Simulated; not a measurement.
**Run report: C$_{2}$H$_{5}$NOSi, nudged elastic band**

C$_{2}$H$_{5}$NOSi, SMILES O=CN=C[SiH3], computed with RKS r2SCAN-D4/def2-SVP.

One setting was made poor on purpose. It belongs to a series of runs on one base structure; here: band between the two ends.

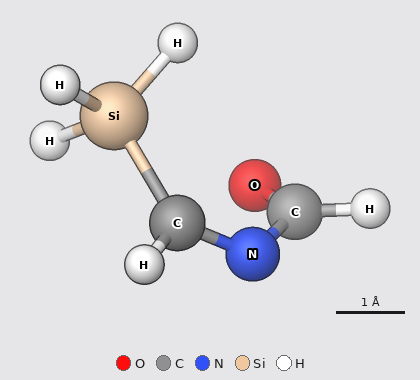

*The starting structure (ball-and-stick view, seen at a tilt).*

Bond lengths as drawn: C–H 1.11 Å, C–N 1.28 to 1.40 Å, C–O 1.21 Å, C–Si 1.92 Å and H–Si 1.49 Å.

**Input file**
```yaml
crystal:
  periodic: [false, false, false]
  atoms:
    - { symbol: O, position_ang: [-1.403122, 0.649543, 1.250751] }
    - { symbol: C, position_ang: [-0.841466, 1.489215, 0.581992] }
    - { symbol: "N", position_ang: [-0.42294, 1.286759, -0.735769] }
    - { symbol: C, position_ang: [0.145042, 0.183762, -1.057608] }
    - { symbol: Si, position_ang: [0.627298, -1.270662, 0.100995] }
    - { symbol: H, position_ang: [-0.666607, 2.531059, 0.937754] }
    - { symbol: H, position_ang: [0.344536, 0.05186, -2.138528] }
    - { symbol: H, position_ang: [1.78481, -1.947646, -0.557486] }
    - { symbol: H, position_ang: [-0.508032, -2.232974, 0.16834] }
    - { symbol: H, position_ang: [1.023482, -0.792216, 1.452658] }
basis:
  gaussian: { orbitals: def2-SVP }
hamiltonian:
  xc: r2scan
  dispersion: d4
neb:
  order_check: false
  images: 7
  f_tol: 0.5
  max_iterations: 60
  final_atoms:
    - { symbol: O, position_ang: [-0.35377893, 2.88335198, -0.38291081] }
    - { symbol: C, position_ang: [-0.88401449, 2.03661746, 0.29501191] }
    - { symbol: "N", position_ang: [-0.33529777, 0.78231645, 0.56441202] }
    - { symbol: C, position_ang: [-0.05451617, -0.05857404, -0.35618325] }
    - { symbol: Si, position_ang: [0.80989, -1.69936918, 0.04805492] }
    - { symbol: H, position_ang: [-1.83713196, 2.20320788, 0.85717387] }
    - { symbol: H, position_ang: [-0.32764863, 0.17000455, -1.41223725] }
    - { symbol: H, position_ang: [1.98477008, -1.85308555, -0.86068486] }
    - { symbol: H, position_ang: [-0.1467133, -2.81420008, -0.22491197] }
    - { symbol: H, position_ang: [1.22744216, -1.70156947, 1.47537442] }
  initial_path:
    images:
      - { positions_ang: [[-1.403122, 0.649543, 1.250751], [-0.841466, 1.489215, 0.581992], [-0.42294, 1.286759, -0.735769], [0.145042, 0.183762, -1.057608], [0.627298, -1.270662, 0.100995], [-0.666607, 2.531059, 0.937754], [0.344536, 0.05186, -2.138528], [1.78481, -1.947646, -0.557486], [-0.508032, -2.232974, 0.16834], [1.023482, -0.792216, 1.452658]] }
      - { positions_ang: [[-1.05279767, 0.98415575, 1.28406968], [-0.85144191, 1.58609754, 0.56134661], [-0.56546682, 1.17350196, -0.64806519], [0.12410594, 0.15332235, -0.9669246], [0.61551412, -1.35635198, 0.06104948], [-0.91889209, 2.56203315, 0.79207489], [0.41768723, 0.13196231, -1.99248793], [1.81464314, -1.94653453, -0.58399331], [-0.47459276, -2.35438275, 0.04506617], [0.97424183, -0.98510382, 1.45096319]] }
      - { positions_ang: [[-0.70247334, 1.31876851, 1.31738837], [-0.86141783, 1.68298008, 0.54070122], [-0.70799364, 1.06024493, -0.56036139], [0.10316987, 0.12288271, -0.87624119], [0.60373025, -1.44204195, 0.02110396], [-1.17117719, 2.59300731, 0.64639579], [0.49083845, 0.21206462, -1.84644786], [1.84447628, -1.94542306, -0.61050062], [-0.44115352, -2.4757915, -0.07820766], [0.92500166, -1.17799164, 1.44926839]] }
      - { positions_ang: [[-0.35214901, 1.65338126, 1.35070705], [-0.87139374, 1.77986261, 0.52005582], [-0.85052046, 0.94698789, -0.47265758], [0.08223381, 0.09244306, -0.78555779], [0.59194637, -1.52773193, -0.01884156], [-1.42346228, 2.62398146, 0.50071668], [0.56398968, 0.29216693, -1.70040778], [1.87430942, -1.94431159, -0.63700793], [-0.40771428, -2.59720025, -0.20148149], [0.8757615, -1.37087945, 1.44757358]] }
      - { positions_ang: [[-0.00182469, 1.98799402, 1.38402574], [-0.88136965, 1.87674515, 0.49941043], [-0.99304728, 0.83373085, -0.38495378], [0.06129774, 0.06200342, -0.69487439], [0.58016249, -1.6134219, -0.05878708], [-1.67574737, 2.65495562, 0.35503758], [0.63714091, 0.37226924, -1.55436771], [1.90414256, -1.94320012, -0.66351524], [-0.37427504, -2.71860901, -0.32475532], [0.82652133, -1.56376727, 1.44587877]] }
      - { positions_ang: [[-0.08981325, 2.21183351, 0.9422916], [-0.88203086, 1.91671323, 0.4483108], [-0.82860991, 0.82087725, -0.14761233], [0.03234426, 0.03185905, -0.6102016], [0.63759437, -1.63490872, -0.03207658], [-1.71609352, 2.54201869, 0.48057165], [0.39594352, 0.32170307, -1.5188351], [1.92429944, -1.92067148, -0.71280765], [-0.3173846, -2.74250677, -0.29979448], [0.92675153, -1.59821782, 1.45325268]] }
      - { positions_ang: [[-0.17780181, 2.435673, 0.50055747], [-0.88269207, 1.95668131, 0.39721117], [-0.66417253, 0.80802365, 0.08972912], [0.00339078, 0.00171469, -0.52552882], [0.69502625, -1.65639554, -0.00536608], [-1.75643967, 2.42908175, 0.60610572], [0.15474614, 0.2711369, -1.48330248], [1.94445632, -1.89814284, -0.76210005], [-0.26049417, -2.76640454, -0.27483364], [1.02698174, -1.63266837, 1.4606266]] }
      - { positions_ang: [[-0.26579037, 2.65951249, 0.05882333], [-0.88335328, 1.99664939, 0.34611154], [-0.49973515, 0.79517005, 0.32707057], [-0.02556269, -0.02842968, -0.44085603], [0.75245812, -1.67788236, 0.02134442], [-1.79678581, 2.31614482, 0.7316398], [-0.08645124, 0.22057072, -1.44776986], [1.9646132, -1.87561419, -0.81139246], [-0.20360373, -2.79030231, -0.24987281], [1.12721195, -1.66711892, 1.46800051]] }
      - { positions_ang: [[-0.35377893, 2.88335198, -0.38291081], [-0.88401449, 2.03661746, 0.29501191], [-0.33529777, 0.78231645, 0.56441202], [-0.05451617, -0.05857404, -0.35618325], [0.80989, -1.69936918, 0.04805492], [-1.83713196, 2.20320788, 0.85717387], [-0.32764863, 0.17000455, -1.41223725], [1.98477008, -1.85308555, -0.86068486], [-0.1467133, -2.81420008, -0.22491197], [1.22744216, -1.70156947, 1.47537442]] }
```

Run on 2 threads of Arm Neoverse V1, 24 GiB of memory available, shared host.

Launch command:
```bash
dft run input.yaml --threads 2 --pin off --max-ram 3072MiB --backend cpu --events-out ev --progress --plain --runs-dir out
```

**Output**
```
Engine: dft, aarch64-unknown-linux-gnu
Functional definition: r2SCAN
  parameter k0 = 0.174
  parameter k1 = 0.065
  parameter a1 = 4.9479
  exchange = r2scan_x(k0 = k0, k1 = k1, a1 = a1)
  correlation = r2scan_c
1117 factors; their error is unknown
mean field evaluation 1: about -13553.5782 eV, gradient 4.7e1 eV
mean field evaluation 2: about -13543.4191 eV, gradient 8.4e1 eV
mean field evaluation 4: about -13558.1074 eV, gradient 6.2e0 eV
mean field evaluation 8: about -13558.2063 eV, gradient 5.0e-2 eV
mean field evaluation 16: about -13558.1300 eV, gradient 2.0e-5 eV
mean field -13558.12997735 eV, -498.2520866369 hartree, gradient 2.1e-5 eV, S^2 0.000000; 0 other end points of the search recorded, 0 dependent functions left out
the calculation of the forces begins
reference -13558.12998681 eV, -498.2520869846 hartree; 23, 23 occupied and 76, 76 virtual orbitals, 1117 factors
1117 factors; their error is unknown
mean field evaluation 32: about -13558.0907 eV, gradient 1.4e-4 eV
mean field -13558.09066773 eV, -498.2506420351 hartree, gradient 2.4e-5 eV, S^2 0.000000; 0 other end points of the search recorded, 0 dependent functions left out
[... from here on the field's lines of each further geometry are left out, up to the last ...]
NEB iter   1: max|band force component| = 9.277e1 eV/Å  barrier→ = 16.3743 eV  barrier← = 16.3304 eV  Δτ_max = 0.1989 Å  (275 SCF iters)
NEB iter   2: max|band force component| = 1.843e1 eV/Å  barrier→ = 2.4595 eV  barrier← = 2.4157 eV  Δτ_max = 0.2000 Å  (258 SCF iters)
NEB iter   3: max|band force component| = 1.034e1 eV/Å  barrier→ = 1.1638 eV  barrier← = 1.1200 eV  Δτ_max = 0.2000 Å  (248 SCF iters)
NEB iter   4: max|band force component| = 2.878e0 eV/Å  barrier→ = 0.7356 eV  barrier← = 0.6918 eV  Δτ_max = 0.2000 Å  (245 SCF iters)
NEB iter   5: max|band force component| = 6.091e0 eV/Å  barrier→ = 1.3468 eV  barrier← = 1.3030 eV  Δτ_max = 0.1017 Å  (252 SCF iters)
NEB iter   6: max|band force component| = 2.526e0 eV/Å  barrier→ = 0.8369 eV  barrier← = 0.7930 eV  Δτ_max = 0.2000 Å  (218 SCF iters)
NEB iter   7: max|band force component| = 1.106e0 eV/Å  barrier→ = 0.8714 eV  barrier← = 0.8276 eV  Δτ_max = 0.1998 Å  (216 SCF iters)
NEB iter   8: max|band force component| = 1.622e0 eV/Å  barrier→ = 0.9570 eV  barrier← = 0.9132 eV  Δτ_max = 0.1013 Å  (226 SCF iters)
NEB iter   9: max|band force component| = 1.543e0 eV/Å  barrier→ = 0.7112 eV  barrier← = 0.6674 eV  Δτ_max = 0.1003 Å  (222 SCF iters)
NEB iter  10: max|band force component| = 1.343e0 eV/Å  barrier→ = 0.5390 eV  barrier← = 0.4952 eV  Δτ_max = 0.1005 Å  (214 SCF iters)
NEB iter  11: max|band force component| = 1.252e0 eV/Å  barrier→ = 0.4702 eV  barrier← = 0.4263 eV  Δτ_max = 0.1009 Å  (223 SCF iters)
NEB iter  12: max|band force component| = 1.575e0 eV/Å  barrier→ = 0.4547 eV  barrier← = 0.4108 eV  Δτ_max = 0.0505 Å  (222 SCF iters)
NEB iter  13: max|band force component| = 9.708e-1 eV/Å  barrier→ = 0.3589 eV  barrier← = 0.3150 eV  Δτ_max = 0.0500 Å  (218 SCF iters)
NEB iter  14: max|band force component| = 7.411e-1 eV/Å  barrier→ = 0.3205 eV  barrier← = 0.2767 eV  Δτ_max = 0.0504 Å  (219 SCF iters)
NEB iter  15: max|band force component| = 5.716e-1 eV/Å  barrier→ = 0.2639 eV  barrier← = 0.2201 eV  Δτ_max = 0.0502 Å  (221 SCF iters)
the calculation of the forces begins
reference -13558.07327904 eV, -498.2500030127 hartree; 23, 23 occupied and 76, 76 virtual orbitals, 1117 factors
1117 factors; their error is unknown
mean field evaluation 1056: about -13554.6783 eV, gradient 3.6e1 eV
mean field -13557.87695099 eV, -498.2427880899 hartree, gradient 2.3e-5 eV, S^2 0.000000; 1 other end points of the search recorded, 0 dependent functions left out
the calculation of the forces begins
reference -13557.87696098 eV, -498.2427884568 hartree; 23, 23 occupied and 76, 76 virtual orbitals, 1117 factors
NEB iter  16: max|band force component| = 3.892e-1 eV/Å  barrier→ = 0.2570 eV  barrier← = 0.2132 eV  CI = image 6  Δτ_max = 0.0000 Å  (426 SCF iters)
```

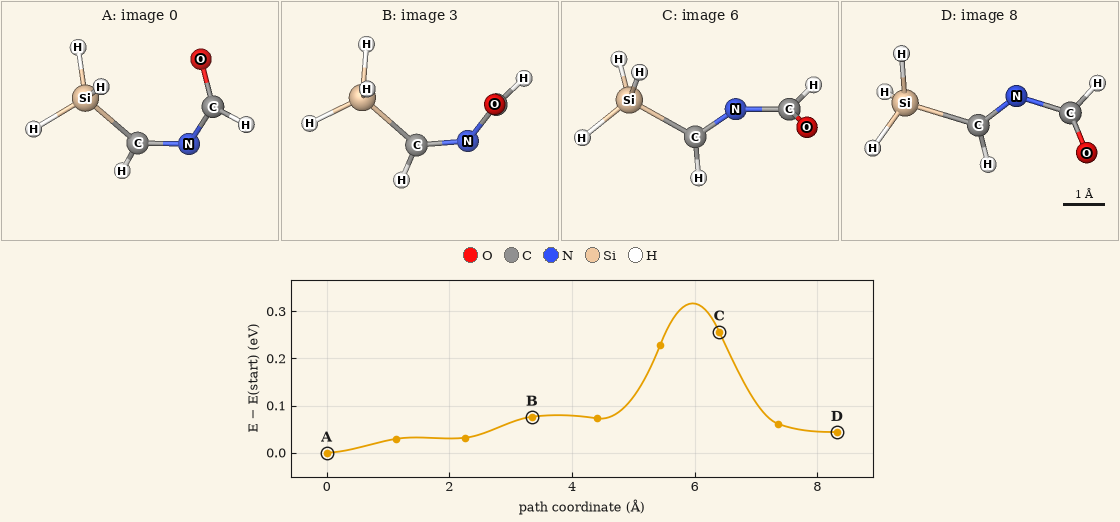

*Images of the last band (counted from 0; ball-and-stick, seen at a tilt) above the energy along the path; the line is a cubic interpolation that uses the forces.*

The highest image is number 6, 0.257 eV above the start and 0.213 eV above the end (the climbing image); the end lies 0.044 eV above the start. The path is 8.32 Å long. The band converged in 16 iterations.

```
Total energy: -13557.92567027 eV, -498.2445784905 hartree
Atom 0 at    -0.130960     2.804751     0.896476 Å, force    -0.061052     0.080820    -0.161533 eV/Å
Atom 1 at    -0.884879     1.946652     0.484769 Å, force    -0.021806    -0.028930    -0.001911 eV/Å
Atom 2 at    -0.471930     0.704058     0.113115 Å, force     0.099936     0.081591     0.087840 eV/Å
Atom 3 at     0.128711     0.004551    -0.753708 Å, force    -0.061469    -0.073087     0.159200 eV/Å
Atom 4 at     0.685990    -1.667217    -0.028017 Å, force     0.028587    -0.079426    -0.032092 eV/Å
Atom 5 at    -2.000743     2.018030     0.528585 Å, force    -0.020739     0.052411    -0.061367 eV/Å
Atom 6 at     0.320919     0.358718    -1.793350 Å, force    -0.007751     0.123295     0.123816 eV/Å
Atom 7 at     1.815674    -2.267562    -0.792502 Å, force     0.015920    -0.033925    -0.059208 eV/Å
Atom 8 at    -0.475548    -2.602577    -0.019823 Å, force    -0.004880    -0.028360    -0.033435 eV/Å
Atom 9 at     1.095768    -1.350704     1.367552 Å, force     0.033255    -0.094389    -0.021311 eV/Å
Dipole moment:    -0.145095    -0.556430    -0.438946 e Å
this run last wrote the band of iteration 16 to [file]
```

**The last band as extended XYZ (Å, eV, eV/Å)**
```
10
Properties=species:S:1:pos:R:3:forces:R:3 image=0 energy=-13558.18270
O    -1.4031    0.6495    1.2508   -0.0119  -0.0106   0.0125
C    -0.8415    1.4892    0.5820    0.0113  -0.0090  -0.0132
N    -0.4229    1.2868   -0.7358    0.0104  -0.0042   0.0046
C     0.1450    0.1838   -1.0576   -0.0072   0.0063   0.0027
Si    0.6273   -1.2707    0.1010    0.0008   0.0101  -0.0020
H    -0.6666    2.5311    0.9378   -0.0001   0.0108  -0.0055
H     0.3445    0.0519   -2.1385   -0.0019  -0.0004   0.0038
H     1.7848   -1.9476   -0.5575    0.0022  -0.0006  -0.0016
H    -0.5080   -2.2330    0.1683   -0.0037  -0.0021  -0.0014
H     1.0235   -0.7922    1.4527    0.0000  -0.0003   0.0002
10
Properties=species:S:1:pos:R:3:forces:R:3 image=1 energy=-13558.15344
O    -0.9415    0.5429    1.3321   -0.0152  -0.0095  -0.0073
C    -0.8958    1.4487    0.5271    0.0245  -0.0009  -0.0074
N    -0.3430    1.3530   -0.7747   -0.0154  -0.0021   0.0171
C     0.2875    0.2565   -1.0239   -0.0018   0.0008  -0.0054
Si    0.5661   -1.2557    0.1350   -0.0047  -0.0021  -0.0008
H    -1.3114    2.4544    0.7518    0.0066   0.0093   0.0008
H     0.6928    0.1834   -2.0501   -0.0028  -0.0021  -0.0019
H     1.4590   -2.1551   -0.6658    0.0057   0.0026   0.0026
H    -0.7101   -1.9844    0.3799    0.0048  -0.0013  -0.0012
H     1.2794   -0.8949    1.3916   -0.0018   0.0053   0.0034
10
Properties=species:S:1:pos:R:3:forces:R:3 image=2 energy=-13558.15106
O    -0.5829    0.9841    1.5686   -0.0230  -0.0192  -0.0672
C    -0.9653    1.4569    0.5197    0.0029  -0.0472   0.1133
N    -0.2825    1.3485   -0.6969    0.0185   0.0921  -0.1579
C     0.3799    0.2843   -0.9659    0.0235  -0.0432   0.0767
Si    0.5556   -1.3150    0.0921    0.0075   0.0028   0.0073
H    -1.8754    2.0949    0.4425   -0.0303  -0.0387   0.0068
H     0.9645    0.3218   -1.9046    0.0212   0.0191   0.0043
H     1.2222   -2.3052   -0.8049   -0.0116  -0.0152  -0.0341
H    -0.7752   -1.8559    0.4908   -0.0033   0.0785   0.0691
H     1.4421   -1.0657    1.2618   -0.0053  -0.0292  -0.0182
10
Properties=species:S:1:pos:R:3:forces:R:3 image=3 energy=-13558.10647
O    -0.2421    1.7082    1.5916   -0.0534  -0.0021   0.0778
C    -0.8822    1.5616    0.5748    0.0631   0.0087   0.0335
N    -0.3108    1.2846   -0.6567    0.0147  -0.0222   0.0120
C     0.3443    0.2334   -0.9597   -0.0360   0.0277  -0.0108
Si    0.5494   -1.3855    0.0574   -0.0302   0.0017  -0.0031
H    -1.9836    1.7488    0.5095    0.0090  -0.0315  -0.0408
H     0.8345    0.2525   -1.9519   -0.0003  -0.0160  -0.0327
H     1.4611   -2.2406   -0.7502    0.0370  -0.0622   0.0188
H    -0.7860   -2.0467    0.1641   -0.0181   0.0324  -0.0031
H     1.0983   -1.1677    1.4241    0.0143   0.0634  -0.0516
10
Properties=species:S:1:pos:R:3:forces:R:3 image=4 energy=-13558.10979
O    -0.0186    1.6931    1.5722    0.1000   0.0748   0.2011
C    -0.7580    1.5941    0.6234   -0.0664   0.0669  -0.2392
N    -0.3493    1.2564   -0.6607   -0.0945   0.1390  -0.0106
C     0.2057    0.1647   -1.0109    0.0474   0.0033  -0.1053
Si    0.5180   -1.3855    0.0537    0.0013  -0.1138   0.0695
H    -1.8388    1.8888    0.6433    0.0176  -0.0789   0.0515
H     0.5465    0.1169   -2.0660   -0.0180   0.0175   0.0391
H     1.7967   -1.9753   -0.4309    0.0327  -0.0333   0.0081
H    -0.5978   -2.3386   -0.2231   -0.0023  -0.0419  -0.0087
H     0.5786   -1.0660    1.5021   -0.0177  -0.0336  -0.0056
10
Properties=species:S:1:pos:R:3:forces:R:3 image=5 energy=-13557.95405
O    -0.1368    2.4774    1.3893    0.0712  -0.1584   0.1927
C    -0.8239    1.8056    0.6438   -0.1007   0.3696  -0.0006
N    -0.3538    1.0832   -0.3897    0.0674   0.0856  -0.4122
C     0.2002    0.0647   -0.8818    0.0714   0.0999  -0.0852
Si    0.5948   -1.5812   -0.0031   -0.0426   0.0381   0.0837
H    -1.9409    1.8907    0.6000   -0.0383  -0.2178   0.1217
H     0.4970    0.1605   -1.9485   -0.0407  -0.1179  -0.0512
H     1.8030   -2.1748   -0.6436    0.0039   0.0038   0.0248
H    -0.5674   -2.4981   -0.1976    0.0068  -0.0116   0.0279
H     0.8109   -1.2793    1.4343    0.0015  -0.0912   0.0985
10
Properties=species:S:1:pos:R:3:forces:R:3 image=6 energy=-13557.92566
O    -0.1310    2.8048    0.8965   -0.0611   0.0808  -0.1615
C    -0.8849    1.9467    0.4848   -0.0218  -0.0289  -0.0019
N    -0.4719    0.7041    0.1131    0.0999   0.0816   0.0878
C     0.1287    0.0046   -0.7537   -0.0615  -0.0731   0.1592
Si    0.6860   -1.6672   -0.0280    0.0286  -0.0794  -0.0321
H    -2.0007    2.0180    0.5286   -0.0207   0.0524  -0.0614
H     0.3209    0.3587   -1.7933   -0.0078   0.1233   0.1238
H     1.8157   -2.2676   -0.7925    0.0159  -0.0339  -0.0592
H    -0.4755   -2.6026   -0.0198   -0.0049  -0.0284  -0.0334
H     1.0958   -1.3507    1.3676    0.0333  -0.0944  -0.0213
10
Properties=species:S:1:pos:R:3:forces:R:3 image=7 energy=-13558.12140
O    -0.2300    2.9951    0.2150   -0.0099   0.0015  -0.0356
C    -0.9185    2.0119    0.3498   -0.0028   0.0183  -0.0094
N    -0.4290    0.7206    0.4647   -0.0013  -0.0158   0.0404
C     0.0700   -0.0075   -0.4549    0.0085   0.0122  -0.0067
Si    0.7625   -1.7146    0.0174    0.0019  -0.0112   0.0057
H    -2.0268    2.0483    0.5115    0.0010   0.0091  -0.0031
H     0.0823    0.3492   -1.5102   -0.0042   0.0084   0.0273
H     1.8157   -2.1239   -0.9566    0.0014   0.0072  -0.0098
H    -0.3550   -2.7038   -0.0303    0.0015  -0.0057  -0.0124
H     1.3118   -1.6266    1.3969    0.0039  -0.0240   0.0037
10
Properties=species:S:1:pos:R:3:forces:R:3 image=8 energy=-13558.13886
O    -0.3538    2.8834   -0.3829   -0.0016  -0.0044   0.0036
C    -0.8840    2.0366    0.2950   -0.0010  -0.0015   0.0035
N    -0.3353    0.7823    0.5644   -0.0002   0.0147   0.0022
C    -0.0545   -0.0586   -0.3562   -0.0020  -0.0062  -0.0080
Si    0.8099   -1.6994    0.0481    0.0036  -0.0048   0.0017
H    -1.8371    2.2032    0.8572    0.0037  -0.0010  -0.0053
H    -0.3276    0.1700   -1.4122   -0.0010   0.0002   0.0041
H     1.9848   -1.8531   -0.8607   -0.0019   0.0003   0.0016
H    -0.1467   -2.8142   -0.2249    0.0014   0.0025  -0.0010
H     1.2274   -1.7016    1.4754   -0.0011   0.0002  -0.0024
```

**Summary**

- outcome: converged
- highest image above the start: 0.257 eV
- highest image above the end: 0.213 eV
- wall time: 5.7 min (CPU time 11 min)
- peak memory: 0.16 GiB

**Notes**

A deliberately poor setting: loose force. Whether the highest image is a saddle point, and of what order, was not checked.
